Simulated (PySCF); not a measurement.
# CH8N2Si2: geometry relaxation

CH8N2Si2, SMILES [SiH3]N[C]N[SiH3], computed with PBE0-D3(BJ)/def2-SVP geometry optimisation, gas phase (PySCF 2.14.0).

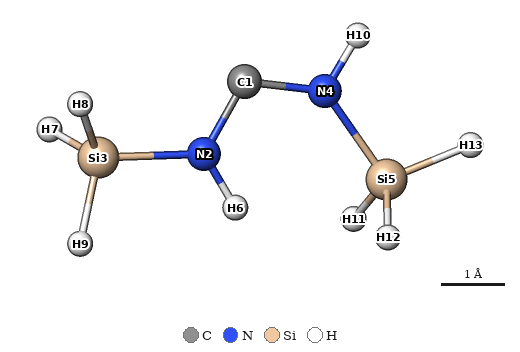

*The input geometry (ball-and-stick view, seen at a tilt; atoms are numbered from 1 in the order of the input).*

Bond lengths as drawn: C–N 1.33 Å, H–N 1.03 to 1.04 Å, H–Si 1.45 to 1.48 Å and N–Si 1.73 to 1.79 Å.

### Input file
```
{"job": {"xc": "PBE0", "basis": "def2-SVP", "d3": "d3bj", "grid": 2, "kind": "geom", "shake": 0.01}, "charge": 0, "multiplicity": 1}
C      0.257539    -0.140702     1.126574
N      0.780066     0.139852    -0.068743
Si     2.485911     0.357328    -0.261040
N     -1.065253    -0.299678     1.072967
Si    -2.244497    -0.269212    -0.269446
H      0.164076     0.181654    -0.888403
H      3.190119    -0.942686    -0.226630
H      2.988565     1.230683     0.819020
H      2.655474     0.988162    -1.551863
H     -1.493663    -0.493632     1.998653
H     -1.913206    -1.286098    -1.247045
H     -2.249901     1.066467    -0.872931
H     -3.545022    -0.549510     0.376291
```

The first line tells a small driver script what to run in PySCF; the rest is the geometry in Å.

Launch command:
```bash
OMP_NUM_THREADS=1 python <driver script> task.json out
```

### Output
```
step   0  E = -730.66427124  max force = 0.026525
step   1  E = -730.66903087  max force = 0.007288
step   2  E = -730.66923560  max force = 0.002966
step   3  E = -730.66930769  max force = 0.003017
step   4  E = -730.66936833  max force = 0.000761
step   5  E = -730.66943148  max force = 0.001895
step   6  E = -730.66948895  max force = 0.002350
step   7  E = -730.66952295  max force = 0.000920
step   8  E = -730.66953939  max force = 0.000546
step   9  E = -730.66954303  max force = 0.000364
optimisation converged
```

### Trajectory as extended XYZ (Å, eV, eV/Å), 8 of the 10 frames kept, from step=0 to step=9
```
13
Properties=species:S:1:pos:R:3:forces:R:3 step=0 energy=-19882.38754
C     0.2575   -0.1407    1.1266    0.3468   0.0815   0.2329
N     0.7801    0.1399   -0.0687   -0.4957  -0.0332  -0.3360
Si    2.4859    0.3573   -0.2610    0.4611  -0.2121   0.8064
N    -1.0653   -0.2997    1.0730   -1.3014  -0.4633   1.3639
Si   -2.2445   -0.2692   -0.2695    0.1364   0.2580   0.9120
H     0.1641    0.1817   -0.8884    0.0126   0.0919  -0.2934
H     3.1901   -0.9427   -0.2266    0.2088  -0.1971  -0.0486
H     2.9886    1.2307    0.8190    0.1469   0.1304   0.1093
H     2.6555    0.9882   -1.5519    0.1751   0.3699  -0.8782
H    -1.4937   -0.4936    1.9987    0.4407   0.1506  -0.8256
H    -1.9132   -1.2861   -1.2470    0.1227  -0.5442  -0.6913
H    -2.2499    1.0665   -0.8729   -0.0786   0.4201  -0.3909
H    -3.5450   -0.5495    0.3763   -0.1755  -0.0526   0.0394
13
Properties=species:S:1:pos:R:3:forces:R:3 step=1 energy=-19882.51705
C     0.2528   -0.1311    1.0827   -0.1010  -0.0698   0.0080
N     0.7531    0.1850   -0.1216   -0.0069  -0.0008   0.0344
Si    2.5020    0.3868   -0.2383    0.0780  -0.0106  -0.0068
N    -1.0854   -0.3294    1.1024    0.3063   0.1562  -0.3748
Si   -2.2843   -0.2646   -0.2128   -0.0521  -0.0133  -0.0589
H     0.1708    0.2700   -0.9679   -0.0379   0.0137  -0.0174
H     3.2266   -0.9175   -0.1861   -0.0474   0.0096   0.0440
H     3.0117    1.2965    0.8221   -0.0345  -0.0047  -0.0040
H     2.7319    0.9891   -1.5863    0.0181   0.0233  -0.0361
H    -1.4375   -0.5602    2.0175   -0.1281  -0.0696   0.3176
H    -1.9862   -1.2731   -1.2735   -0.0024  -0.0442   0.0217
H    -2.3232    1.0678   -0.8927    0.0125   0.0049   0.0933
H    -3.5908   -0.5574    0.4379   -0.0045   0.0054  -0.0212
13
Properties=species:S:1:pos:R:3:forces:R:3 step=3 energy=-19882.52458
C     0.2654   -0.1421    1.0424    0.0042  -0.0119   0.0296
N     0.7504    0.1809   -0.1659    0.0097  -0.0085  -0.0270
Si    2.5022    0.3933   -0.2380   -0.0053  -0.0113   0.0064
N    -1.0678   -0.3423    1.0855   -0.0488  -0.0605   0.1194
Si   -2.2912   -0.2606   -0.2058   -0.0269  -0.0029   0.0066
H     0.1667    0.2528   -1.0133   -0.0039   0.0298   0.0235
H     3.2130   -0.9096   -0.1011    0.0087  -0.0025   0.0058
H     2.9558    1.3371    0.8162    0.0118   0.0250  -0.0119
H     2.7902    0.9585   -1.5950   -0.0063  -0.0139   0.0144
H    -1.4099   -0.5843    2.0141    0.0770   0.0488  -0.1551
H    -2.0145   -1.2568   -1.2850   -0.0052   0.0080   0.0052
H    -2.3296    1.0962   -0.8280   -0.0057   0.0068  -0.0130
H    -3.5890   -0.5613    0.4572   -0.0094  -0.0068  -0.0039
13
Properties=species:S:1:pos:R:3:forces:R:3 step=4 energy=-19882.52624
C     0.2654   -0.1427    1.0396    0.0392  -0.0208   0.0199
N     0.7555    0.1845   -0.1654   -0.0155  -0.0097  -0.0115
Si    2.5083    0.3934   -0.2354   -0.0180  -0.0100   0.0120
N    -1.0672   -0.3464    1.0786   -0.0144  -0.0218   0.0057
Si   -2.2994   -0.2602   -0.2054   -0.0058   0.0062   0.0066
H     0.1713    0.2598   -1.0118    0.0017   0.0300  -0.0016
H     3.2173   -0.9088   -0.0812    0.0028   0.0036   0.0082
H     2.9632    1.3518    0.8056    0.0062   0.0161  -0.0090
H     2.7994    0.9416   -1.5980   -0.0060  -0.0110   0.0052
H    -1.4053   -0.5929    2.0040    0.0152   0.0158  -0.0216
H    -2.0266   -1.2484   -1.2922   -0.0010   0.0061  -0.0027
H    -2.3476    1.1015   -0.8172   -0.0034  -0.0006  -0.0120
H    -3.5928   -0.5714    0.4621   -0.0009  -0.0040   0.0009
13
Properties=species:S:1:pos:R:3:forces:R:3 step=5 energy=-19882.52795
C     0.2712   -0.1552    1.0304    0.0202  -0.0082  -0.0215
N     0.7563    0.1864   -0.1723    0.0265  -0.0210   0.0038
Si    2.5096    0.3948   -0.2303   -0.0200  -0.0015   0.0040
N    -1.0606   -0.3609    1.0700   -0.0173   0.0098  -0.0769
Si   -2.3041   -0.2559   -0.2038    0.0085   0.0090   0.0249
H     0.1700    0.2699   -1.0161    0.0083   0.0307  -0.0075
H     3.2182   -0.9015   -0.0318   -0.0024   0.0091   0.0097
H     2.9579    1.3879    0.7819   -0.0002   0.0037  -0.0066
H     2.8102    0.9043   -1.6049    0.0040  -0.0032  -0.0133
H    -1.3926   -0.6147    1.9923   -0.0449  -0.0257   0.0975
H    -2.0412   -1.2278   -1.3069    0.0079   0.0048  -0.0108
H    -2.3610    1.1156   -0.7936    0.0014  -0.0084  -0.0091
H    -3.5922   -0.5809    0.4682    0.0080   0.0009   0.0059
13
Properties=species:S:1:pos:R:3:forces:R:3 step=6 energy=-19882.52952
C     0.2755   -0.1794    1.0155    0.0406   0.0023   0.0024
N     0.7607    0.1828   -0.1814   -0.0369  -0.0542   0.0347
Si    2.5132    0.3990   -0.2251   -0.0152   0.0090  -0.0045
N    -1.0563   -0.3864    1.0590    0.0054   0.0406  -0.1209
Si   -2.3123   -0.2472   -0.2000    0.0160   0.0002   0.0309
H     0.1739    0.2798   -1.0231    0.0122   0.0333  -0.0258
H     3.2251   -0.8809    0.0479   -0.0046   0.0083   0.0083
H     2.9468    1.4481    0.7369   -0.0038  -0.0052   0.0025
H     2.8285    0.8438   -1.6187    0.0032  -0.0004  -0.0159
H    -1.3823   -0.6544    1.9793   -0.0437  -0.0342   0.1050
H    -2.0612   -1.1905   -1.3299    0.0120   0.0054  -0.0162
H    -2.3765    1.1393   -0.7527    0.0051  -0.0099  -0.0078
H    -3.5935   -0.5921    0.4755    0.0096   0.0048   0.0073
13
Properties=species:S:1:pos:R:3:forces:R:3 step=8 energy=-19882.53089
C     0.2776   -0.2117    1.0152   -0.0017   0.0056   0.0009
N     0.7581    0.1635   -0.1793   -0.0092  -0.0281  -0.0024
Si    2.5066    0.4035   -0.2258    0.0101   0.0109  -0.0068
N    -1.0561   -0.4091    1.0594   -0.0021   0.0147   0.0122
Si   -2.3057   -0.2384   -0.1993    0.0000  -0.0102  -0.0046
H     0.1698    0.2872   -1.0170    0.0008   0.0104   0.0022
H     3.2333   -0.8542    0.0995   -0.0006  -0.0015   0.0030
H     2.9241    1.4938    0.6978    0.0003  -0.0019   0.0024
H     2.8202    0.8030   -1.6345   -0.0026   0.0001   0.0032
H    -1.3860   -0.6864    1.9787    0.0066  -0.0049  -0.0129
H    -2.0535   -1.1601   -1.3477    0.0002   0.0004   0.0018
H    -2.3566    1.1561   -0.7321   -0.0004   0.0027   0.0022
H    -3.5901   -0.5853    0.4682   -0.0014   0.0018  -0.0012
13
Properties=species:S:1:pos:R:3:forces:R:3 step=9 energy=-19882.53099
C     0.2773   -0.2142    1.0154   -0.0046  -0.0034  -0.0019
N     0.7581    0.1593   -0.1794    0.0016  -0.0086  -0.0055
Si    2.5062    0.4039   -0.2255    0.0047   0.0046   0.0003
N    -1.0568   -0.4089    1.0598   -0.0015   0.0079   0.0187
Si   -2.3050   -0.2382   -0.1999   -0.0006  -0.0057  -0.0072
H     0.1700    0.2887   -1.0164   -0.0025   0.0032   0.0051
H     3.2351   -0.8521    0.1015   -0.0001  -0.0009   0.0005
H     2.9208    1.4950    0.6984    0.0013   0.0002   0.0003
H     2.8189    0.8036   -1.6343   -0.0012   0.0005   0.0027
H    -1.3869   -0.6882    1.9784    0.0076   0.0009  -0.0159
H    -2.0513   -1.1595   -1.3483   -0.0017  -0.0008   0.0023
H    -2.3546    1.1565   -0.7328   -0.0009   0.0018   0.0022
H    -3.5902   -0.5840    0.4663   -0.0020   0.0003  -0.0017
```

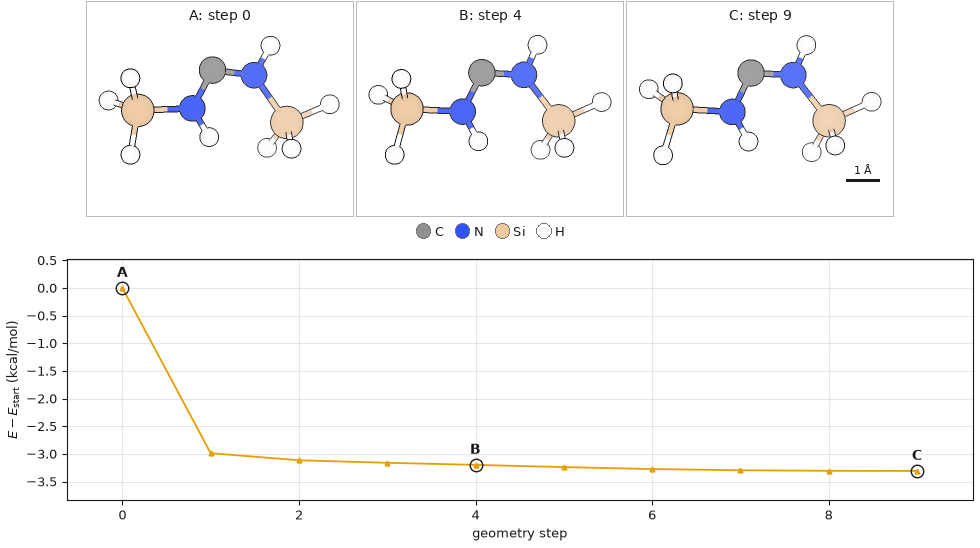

*Frames of the relaxation (ball-and-stick view, seen at a tilt) above the curves, on which the letters mark them (steps are counted from 0).*

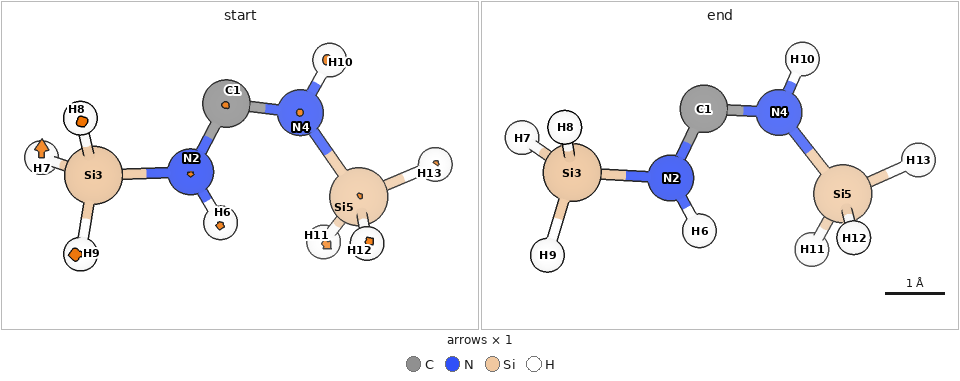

*Before (left) and after (right) the relaxation, at one scale (ball-and-stick view, seen at a tilt). The orange arrows give the displacements, at true length.*

The energy falls by 3.31 kcal/mol in 9 geometry steps. The largest force component goes from 1.4 to 0.019 eV/Å. The largest move after the best rigid fit is that of H7, 0.36 Å. By element the largest moves are H 0.36 Å, C 0.14 Å, N 0.11 Å, Si 0.09 Å. Distances before and after: Si3–H9 1.447 → 1.497 Å, Si5–H11 1.449 → 1.494 Å, N2–Si3 1.730 → 1.766 Å, Si5–H12 1.466 → 1.494 Å. Among the angles that change: C1–N2–Si3 120.8° → 114.6°, C1–N2–H6 119.3° → 123.6°, H11–Si5–H12 111.3° → 107.9°. (Atoms are counted from 1 in the order of the input.)

### Key numbers

| quantity | value |
| --- | --- |
| outcome | converged |
| total energy | −730.669543 hartree |
| dipole moment | 2.36 D |
| point group | Cs |
| hardware | 1 CPU thread, shared host |
| wall time | 69 s |
| peak memory | 0.6 GiB |

Hardware used: one thread of Arm Neoverse V1. The machine was shared with other jobs.
